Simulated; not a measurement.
# k-point convergence of GW for TeWO (2H monolayer (Janus))

Wanted: mesh convergence of the gap correction in TeWO (2H monolayer (Janus)).

Main program and level: unnamed code; G0W0 on PBE, plane waves, PAW; PAW set soft_1.

## (1) Set-up

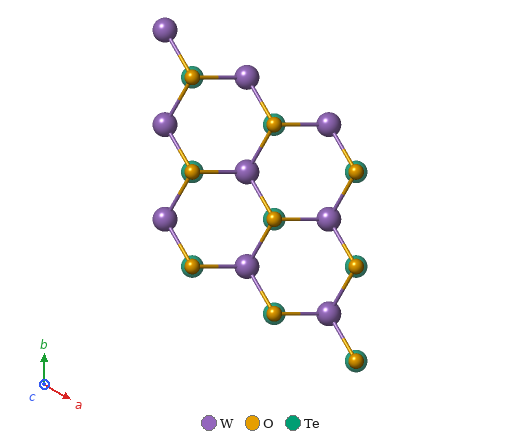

The starting structure, seen from above (tungsten purple, oxygen orange, tellurium teal). 3×3×1 cells are drawn.

The cell holds 3 atoms: 1 W, 1 O and 1 Te. Cell: a = 3.187 Å, b = 3.187 Å, c = 29.300 Å, α = 90.0°, β = 90.0°, γ = 120.0°. Vacuum lies along c.

The structure was relaxed with PBE. The runs that relaxed it are not among those shown. Spin-orbit coupling is left out unless a step names it. The Coulomb interaction is cut off across the vacuum.

## (2) The 3×3×1 mesh

G0W0 replaces the xc potential by the self-energy, built once from these orbitals. Only a window of levels is corrected, while the sums run over the empty bands that the input names. This step takes PAW set soft_1 files.

Contents of input.yaml:

```yaml
crystal:
  lattice:
    - [3.1874273731, 0.0, 0.0]
    - [-1.5937136866, 2.7603930778, 0.0]
    - [0.0, 0.0, 29.3]
  atoms:
    - { symbol: W, position: [0.3333333333, 0.6666666667, 0.5153992336] }
    - { symbol: O, position: [0.6666666667, 0.3333333333, 0.5520064464] }
    - { symbol: Te, position: [0.6666666667, 0.3333333333, 0.4479935536] }
  periodic: [true, true, false]
kpoints:
  mp_grid: { grid: [3, 3, 1] }
hamiltonian:
  xc: pbe
  pseudopotentials: { kind: paw, paw: { folder: soft_1 } }
scf:
  occupations: { method: fixed }
gw:
  n_empty_bands: 232
  ecut_chi: 54.0
  qp_bands: [v2, c2]
  qp_kpoints: band_edges
  screening: { model: contour_deformation }
```

Launch:

```sh
$ dft run input.yaml --threads 8 --pin off --max-ram 17510MiB --backend cpu --events-out ev --progress --plain --runs-dir out
```

Numbers of over 12 decimals in the logs are rounded to 6 here.

The program printed:

```text
Engine: dft, aarch64-unknown-linux-gnu
Pseudopotentials: kind: paw
Pseudopotential: W, paw, valence charge 14, recommended cutoff 420 eV (normal), soft_1/W.paw
Pseudopotential: O, paw, valence charge 6, recommended cutoff 420 eV (normal), soft_1/O.paw
Pseudopotential: Te, paw, valence charge 16, recommended cutoff 420 eV (normal), soft_1/Te.paw
Functional definition: PBE
  parameter kappa = 0.804
  parameter beta = 0.066725
  exchange = pbe_x(kappa = kappa, mu = beta*pi^2/3)
  correlation = pbe_c(beta = beta)
Crystal: 3 atoms, lattice volume = 257.798 Å³
Basis set: ecut = 420 eV, 5113 PW (Γ)
Bands: 22, of which v1, the nominal top of the filled ones, is band 18 counted from 1 (17 counted from 0)
Symmetry: 6 space group operations
Space group: P3m1 (ITA 156), of the structure as read, at distance tolerance 6.4e-5 Å
k-points: 3 of 9 (time reversal used)
Non-local potential: W, projectors of the file, l = 0: 3, l = 1: 2, l = 2: 2, l = 3: 1
Non-local potential: O, projectors of the file, l = 0: 2, l = 1: 2, l = 2: 1
Non-local potential: Te, projectors of the file, l = 0: 2, l = 1: 2, l = 2: 2, l = 3: 1
PAW form: soft (Blöchl's): semilocal exchange-correlation on the pseudo side does not see the compensation charge
PAW one-centre angular grid: W, 590 points (default); XC on 64 Gauss nodes
PAW one-centre angular grid: O, 110 points (default); XC on 64 Gauss nodes
PAW one-centre angular grid: Te, 590 points (default); XC on 64 Gauss nodes
Initial density: superposition of atomic densities (neutral atoms: chi_scale 0, normalization atom)
Initial wavefunctions: pseudopotential atomic-orbital guess
Functional: x = pbe(κ = 0.804, μ = 0.219515), c = pbe(β = 0.066725)
SCF iter   1: F=—  HF=-17934.610038 eV  |F-HF|=—  |Δ(HF+E_count)|=         —  Δρ=4.71e-2  dr2=1.11e1  ethr=3.10e-3  ⟨swp⟩=8.0  Hψ=394  notcnv=0  defer=6
preconditioner: auto → Resta (q_TF=auto, 1.965 Å⁻¹)  ε∞=2.3  [insulator: Δε(μ)=1.801 eV  Ē_g=8.270 eV  n_scr=18 (ndim 8)  ℏωp=9.3 eV  f_vac=0.764  ε∞_Penn≈2.3  vacuum switching on, ρ_ref=5.0e-3 e/Å³]
SCF iter   2: F=—  HF=-17935.722104 eV  |F-HF|=—  |Δ(HF+E_count)|=    1.11e0  Δρ=6.83e-2  dr2=5.78e1  ethr=3.10e-3  ⟨swp⟩=6.7  Hψ=266  notcnv=0  defer=6  recentre
SCF iter   3: F=—  HF=-17933.342688 eV  |F-HF|=—  |Δ(HF+E_count)|=    2.38e0  Δρ=2.23e-2  dr2=4.52e0  ethr=3.10e-3  ⟨swp⟩=6.3  Hψ=226  notcnv=0  defer=6
SCF iter   4: F=—  HF=-17932.818925 eV  |F-HF|=—  |Δ(HF+E_count)|=   5.24e-1  Δρ=7.75e-3  dr2=2.56e-1  ethr=3.10e-3  ⟨swp⟩=3.0  Hψ=121  notcnv=0  defer=6
SCF iter   5: F=—  HF=-17932.804755 eV  |F-HF|=—  |Δ(HF+E_count)|=   1.42e-2  Δρ=6.23e-3  dr2=1.28e-1  ethr=7.12e-4  ⟨swp⟩=3.3  Hψ=163  notcnv=0  defer=5
SCF iter   6: F=—  HF=-17932.787198 eV  |F-HF|=—  |Δ(HF+E_count)|=   1.76e-2  Δρ=1.55e-3  dr2=6.57e-3  ethr=3.57e-4  ⟨swp⟩=3.0  Hψ=107  notcnv=0  defer=6
SCF iter   7: F=—  HF=-17932.787267 eV  |F-HF|=—  |Δ(HF+E_count)|=   6.87e-5  Δρ=5.59e-4  dr2=7.49e-4  ethr=1.83e-5  ⟨swp⟩=3.3  Hψ=142  notcnv=0  defer=6
SCF iter   8: F=—  HF=-17932.787251 eV  |F-HF|=—  |Δ(HF+E_count)|=   1.59e-5  Δρ=2.86e-4  dr2=4.35e-4  ethr=2.08e-6  ⟨swp⟩=3.0  Hψ=139  notcnv=0  defer=6
SCF iter   9: F=—  HF=-17932.787235 eV  |F-HF|=—  |Δ(HF+E_count)|=   1.62e-5  Δρ=1.68e-4  dr2=7.33e-5  ethr=1.21e-6  ⟨swp⟩=2.7  Hψ=99  notcnv=0  defer=6
SCF iter  10: F=—  HF=-17932.787224 eV  |F-HF|=—  |Δ(HF+E_count)|=   1.10e-5  Δρ=7.64e-5  dr2=1.22e-5  ethr=2.04e-7  ⟨swp⟩=3.3  Hψ=117  notcnv=0  defer=6
SCF iter  11: F=—  HF=-17932.787222 eV  |F-HF|=—  |Δ(HF+E_count)|=   2.08e-6  Δρ=2.29e-5  dr2=8.19e-7  ethr=3.38e-8  ⟨swp⟩=3.0  Hψ=129  notcnv=0  defer=6
SCF iter  12: F=—  HF=-17932.787222 eV  |F-HF|=—  |Δ(HF+E_count)|=   1.89e-7  Δρ=7.56e-6  dr2=3.47e-7  ethr=2.28e-9  ⟨swp⟩=3.0  Hψ=132  notcnv=0  defer=6
SCF iter  13: F=-17932.787222 eV  HF=-17932.787222 eV  |F-HF|=2.92e-8  |Δ(HF+E_count)|=   3.92e-8  Δρ=4.13e-6  dr2=3.80e-8  ethr=2.78e-10  ⟨swp⟩=12.0  Hψ=438  notcnv=0
SCF 1 converged in 13 iterations: F = -17932.787222 eV  dr2 = 3.80e-8
[...]
NSCF: frozen V_eff on 3 k-points
G₀W₀ screening: q 1/3
[... further progress lines ...]
NSCF: frozen V_eff on 1 k-points
SCF converged after 13 iterations
Free energy (F): -17932.787222 eV
Harris-Foulkes:  -17932.787222 eV  (|F-HF|=2.92e-8)
Internal energy: -17932.787222 eV  (E = F + TS)
E sigma→0 (E₀):  -17932.787222 eV
Fermi energy:    -4.600544 eV
--- Per-component energies (eV) ---
  E_band       = -1050.559407
  E_kinetic    = 760.873567
  E_local      = -80081.104427  (includes V_loc(G=0)·N_el)
  E_nonlocal   = 93.803615
  E_hartree    = 39600.385668
  E_xc         = -460.842189
  E_vxc        = -423.537920  (∫ρ·V_xc dr)
  E_paw        = -13411.513928  (= ΣΔE_a)
  E_vpaw       = -601.356601  (= ΣTr[D̂ρ^β])
  E_aug_tail   = 0.000962  (compensation charges beyond the density's cutoff)
  E_ewald      = 35565.609510
  E_smearing   = -0.000000  (= −TS)
  E_closure    = -0.000000  (closes the sum)
  Σ components = -17932.787222   (vs F -17932.787222, Δ=0.00e0)
--- Band table (eV) ---
  k-point 0: bands = [... 14 lower, -9.0547, -5.7399, -5.7399, -4.6005, -2.4555 (-2.4554°), -2.4555 (-2.4554°), -2.3532, -1.2660]
  k-point 1: bands = [... 14 lower, -9.5514, -8.0197, -6.1668, -5.8704, -3.8689, -2.5737, -1.8513, -0.8845]
  k-point 2: bands = [... 14 lower, -9.5098, -9.3319, -7.5204, -5.8357, -3.8325, -3.0329, -1.3854, -0.9912]
  ° read free of the cell's end (the report's vacuum.weakly_bound_levels)
--- G₀W₀: contour deformation, 7 samples at zero and on the imaginary axis and 1 off it, 9 q-points, 232 empty bands' worth ---
  eigenvalues of the whole cell's RPA ε∞ on this k-mesh (on a slab, of 1 + 4πα/V) = 1.1665, 4.1335, 4.1335; static W/v taken at q = 0 is 0.441173
  bands read: the sum over 250 bands ends inside a degenerate multiplet in 1 slot, whose members it reads at an even weight; the widest, k=0: bands 250 to 251 (counted from 1) at 1/2 each
  gw.qp_kpoints: band_edges: 3 of 3 stored k-points solved, in 1 pass; an edge of the gap read off the rows below is read off those points alone
    ik  band        ε_KS         Σx   Σc(E_QP)       V_xc       Z   E_QP_lin       E_QP  E_QP is
     0    17     -5.7399   -20.6699     1.4602   -19.3142  0.7140    -5.6357    -5.6354  root
     0    18     -4.6005   -20.3691     1.7576   -18.7104  0.7084    -4.5020    -4.5018  root
     0    19     -2.4555   -16.1671    -4.0675   -21.0645  0.6969    -1.6121    -1.6256  root
     0    20     -2.4555   -16.1671    -4.0675   -21.0645  0.6969    -1.6121    -1.6256  root
     1    17     -6.1668   -19.2188     1.6442   -17.6111  0.7184    -6.1303    -6.1302  root
     1    18     -5.8704   -20.3507     2.0123   -18.3610  0.7051    -5.8478    -5.8478  root
     1    19     -3.8689   -13.7668    -3.6447   -17.9807  0.7194    -3.2837    -3.2996  root
     1    20     -2.5737   -15.5429    -4.0048   -20.2473  0.7111    -1.8487    -1.8741  root
     2    17     -7.5204   -20.9077     3.0815   -17.7878  0.7086    -7.5587    -7.5587  root
     2    18     -5.8357   -18.5542     1.2467   -17.3037  0.7191    -5.8394    -5.8394  root
     2    19     -3.8325   -14.7914    -4.0911   -19.4862  0.6989    -3.1949    -3.2287  root
     2    20     -3.0329   -14.7972    -3.5955   -19.0462  0.7563    -2.3273    -2.3794  root
```

Wall time 13 s (8 threads of Arm Neoverse V1, shared host); peak memory 1.4 GiB.

In the SCF lines HF is the Harris–Foulkes energy and dr2 the Hartree energy of the density residual, in eV; the loop may stop once dr2 is under the threshold and the program's other checks hold. Hψ counts applications of the Hamiltonian.

Numbers from this step:

| Item | Value |
| --- | --- |
| bands summed | 250 |
| plane waves in the screening matrix | 197 |
| q-points in the mesh | 9 |
| G0W0 gap on the mesh | 1.202 eV |
| k of the valence top | 0, 0, 0 |
| k of the conduction bottom | 0, 0.3333, 0 |
| starting gap on the mesh | 0.7316 eV |
| Z at the valence top | 0.7084 |
| Z at the conduction bottom | 0.7194 |
| least direct G0W0 gap on the computed points | 2.548 eV |

The gap on the mesh goes from 0.73 eV to 1.20 eV, a correction of +0.47 eV. Between the two edge states, bare exchange in place of the xc potential would open the gap by 5.87 eV, and correlation takes back 5.40 eV.

## (3) The 6×6×1 mesh

A second mesh at equal bands and cutoff isolates the sampling error.

Edit input.yaml of step 2 so:

```diff
@@ -11,3 +11,3 @@
 kpoints:
-  mp_grid: { grid: [3, 3, 1] }
+  mp_grid: { grid: [6, 6, 1] }
 hamiltonian:
```

The program printed:

```text
[...]
Crystal: 3 atoms, lattice volume = 257.798 Å³
Basis set: ecut = 420 eV, 5113 PW (Γ)
Bands: 22, of which v1, the nominal top of the filled ones, is band 18 counted from 1 (17 counted from 0)
[... 1 set-up line as in the run before ...]
[...]
k-points: 7 of 36 (time reversal used)
[...]
SCF iter   1: F=—  HF=-17934.594840 eV  |F-HF|=—  |Δ(HF+E_count)|=         —  Δρ=4.80e-2  dr2=1.10e1  ethr=3.10e-3  ⟨swp⟩=7.9  Hψ=912  notcnv=0  defer=14
[...]
SCF iter  12: F=-17932.751478 eV  HF=-17932.751478 eV  |F-HF|=1.44e-8  |Δ(HF+E_count)|=   1.16e-8  Δρ=3.66e-6  dr2=2.18e-8  ethr=2.78e-10  ⟨swp⟩=3.3  Hψ=364  notcnv=0
SCF 1 converged in 12 iterations: F = -17932.751478 eV  dr2 = 2.18e-8
[...]
NSCF: frozen V_eff on 7 k-points
G₀W₀ screening: q 1/7
[... further progress lines ...]
SCF converged after 12 iterations
Free energy (F): -17932.751478 eV
[...]
0    17     -5.7465   -20.4328     1.1398   -19.3643  0.7175    -5.6753    -5.6752  root
     0    18     -4.5965   -19.9953     1.3700   -18.7028  0.7129    -4.5191    -4.5189  root
     0    19     -2.4538   -16.4564    -3.8148   -21.1030  0.7113    -1.5893    -1.6221  root
     0    20     -2.4538   -16.4564    -3.8148   -21.1030  0.7113    -1.5893    -1.6221  root
     1    17     -6.0002   -19.7871     1.1358   -18.6793  0.7199    -5.9722    -5.9721  root
     1    18     -5.0143   -21.0443     1.6451   -19.4941  0.7085    -4.9197    -4.9194  root
     1    19     -2.8996   -13.6608    -3.4907   -17.8361  0.7249    -2.2050    -2.2151  root
     1    20     -2.3194   -16.2613    -3.7043   -20.7611  0.7069    -1.4935    -1.5240  root
[...]
6    17     -7.4666   -20.9071     2.9905   -17.7933  0.7052    -7.5904    -7.5900  root
     6    18     -5.8638   -18.4172     1.0250   -17.3658  0.7167    -5.8902    -5.8902  root
     6    19     -3.8339   -15.1495    -3.7380   -19.5400  0.7079    -3.1578    -3.1814  root
     6    20     -3.0141   -14.7984    -3.5079   -19.0251  0.7136    -2.2806    -2.2952  root
[key lines of the parts left out:]
Fermi energy:    -4.596465 eV
```

Elapsed: 42 s, on 8 threads; peak memory 2.8 GiB; 5.1 min of CPU time.

This step gave:

| Quantity | Value |
| --- | --- |
| bands summed | 250 |
| plane waves in the screening matrix | 197 |
| q-points in the mesh | 36 |
| G0W0 gap on the mesh | 1.243 eV |
| k of the valence top | 0, 0, 0 |
| k of the conduction bottom | 0, -0.5, 0 |
| starting gap on the mesh | 0.7164 eV |
| Z at the valence top | 0.7129 |
| Z at the conduction bottom | 0.7258 |
| least direct G0W0 gap on the computed points | 2.410 eV |

Against the run with 3×3×1 mesh, 232 empty bands, screening to 54 eV, PAW set soft_1 files, the gap moves by +0.04 eV. A band edge is found at another k point on this mesh.

## (4) The 9×9×1 mesh

Edit input.yaml of step 3 so:

```diff
@@ -11,3 +11,3 @@
 kpoints:
-  mp_grid: { grid: [6, 6, 1] }
+  mp_grid: { grid: [9, 9, 1] }
 hamiltonian:
```

The program printed:

```text
[...]
Crystal: 3 atoms, lattice volume = 257.798 Å³
Basis set: ecut = 420 eV, 5113 PW (Γ)
Bands: 22, of which v1, the nominal top of the filled ones, is band 18 counted from 1 (17 counted from 0)
[... 1 set-up line as in the run before ...]
[...]
k-points: 12 of 81 (time reversal used)
[...]
1    20     -2.3410   -16.5423    -3.7709   -21.1301  0.6992    -1.5013    -1.5241  root
[...]
11    17     -7.4673   -20.9189     2.9918   -17.7964  0.7016    -7.5986    -7.5981  root
    11    18     -5.8657   -18.3952     0.9998   -17.3663  0.7156    -5.8948    -5.8948  root
    11    19     -3.8359   -15.1681    -3.7235   -19.5402  0.7070    -3.1616    -3.1873  root
    11    20     -3.0157   -14.7968    -3.5075   -19.0254  0.7144    -2.2771    -2.2947  root
[key lines of the parts left out:]
SCF converged after 12 iterations
Free energy (F): -17932.750521 eV
Fermi energy:    -4.596815 eV
```

Elapsed: 2.2 min, on 8 threads; peak memory 3 GiB.

Numbers from this step:

* bands summed: 250
* plane waves in the screening matrix: 197
* G0W0 gap on the mesh: 1.248 eV
* k of the valence top: 0, 0, 0
* k of the conduction bottom: 0, 0.4444, 0
* starting gap on the mesh: 0.7049 eV
* least direct G0W0 gap on the computed points: 2.202 eV

Against the run with 6×6×1 mesh, 232 empty bands, screening to 54 eV, PAW set soft_1 files, the gap moves by +0.005 eV. A band edge is found at another k point on this mesh.

## (5) The meshes together

Times are wall times on 8 threads of Arm Neoverse V1, shared host, good to a factor of about two.

| mesh | points | irreducible | start (eV) | G0W0 (eV) | shift (eV) | mean of 1 + 4πα/V (set by the cell height) | time |
| --- | --- | --- | --- | --- | --- | --- | --- |
| 3×3×1 | 9 | 3 | 0.732 | 1.202 | +0.470 | 3.14 | 13 s |
| 6×6×1 | 36 | 7 | 0.716 | 1.243 | +0.526 | 3.28 | 42 s |
| 9×9×1 | 81 | 12 | 0.705 | 1.248 | +0.543 | 3.32 | 2.2 min |

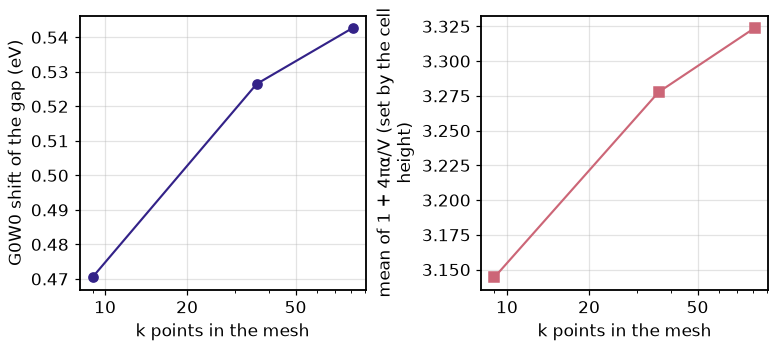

Shift and screening against the mesh.

## (6) Results

```yaml
3x3x1: 1.202 eV (shift +0.470)
6x6x1: 1.243 eV (shift +0.526)
9x9x1: 1.248 eV (shift +0.543)
settings: PBE start, 232 empty bands, 54 eV
```

**Reading.** The shift is +0.47 eV on 3×3×1 and +0.54 eV on 9×9×1. On 9×9×1 the edges lie at Γ and (0.000, 0.444, 0.000), on 6×6×1 at Γ and (0.000, 0.500, 0.000), so these two shifts belong to different pairs of states. The mean of 1 + 4πα/V (set by the cell height) ranges from 3.14 to 3.32 and ends at 3.32. From 9 to 81 points the time grows 10-fold. Bands and cutoff are modest here, so the values stand off the basis limit. The mesh in the plane is coarse for a sheet; gap and any exciton binding can still move on denser ones. The many-body steps are scalar-relativistic: spin-orbit coupling is not in them.

[Paths, hosts, dates, memory and timing lines, banners, echoed tables and standing remarks are left out of the program output.]

[Logs are printed without paths, hosts, clocks, repeated set-up lines and the standing remarks that a program may print on its own settings, such as how far it seeks lower states.]

[Runs of the session that timed out or met a known fault of the program may be left out.]

[Cells called generated may have been cut or substituted from an entry of the Crystallography Open Database or the Materials Project.]

[Hosts, paths, dates, database ids (printed as entryN), source tags and the programs' standing remarks are cut or masked in the printed files.]
